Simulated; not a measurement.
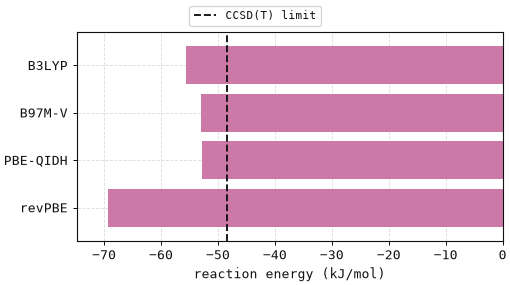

Electronic reaction energy of CH₅FOSi (C[SiH](O)F) + CH₃ ([CH3]) [doublet] → CH₄FOSi (C[Si](O)F) [doublet] + CH₄ (C) (SMILES in brackets) at several levels (functionals in def2-TZVPP unless a basis is named), isolated molecules at PBE0-D4 triple-zeta geometries, minima by their frequencies, no zero-point or thermal terms. The line is frozen-core CCSD(T) at the basis limit (MP2 extrapolated from triple and quadruple zeta, plus CCSD(T) less MP2 in a smaller set). PBE-QIDH holds a correlation term that converges slowly with the basis, so part of the distance to the limit is basis error. No dispersion term is added to B3LYP, PBE-QIDH and revPBE.

**What range do the values span, the line included?**

From −69.3 kJ/mol (revPBE) to −48.4 kJ/mol (CCSD(T) limit).

**Give the values.**

```csv
level,kJ/mol,less CCSD(T) limit
B3LYP,−55.6,−7.2
B97M-V,−52.9,−4.5
PBE-QIDH,−52.8,−4.4
revPBE,−69.3,−20.9
CCSD(T) limit,−48.4,0.0
```
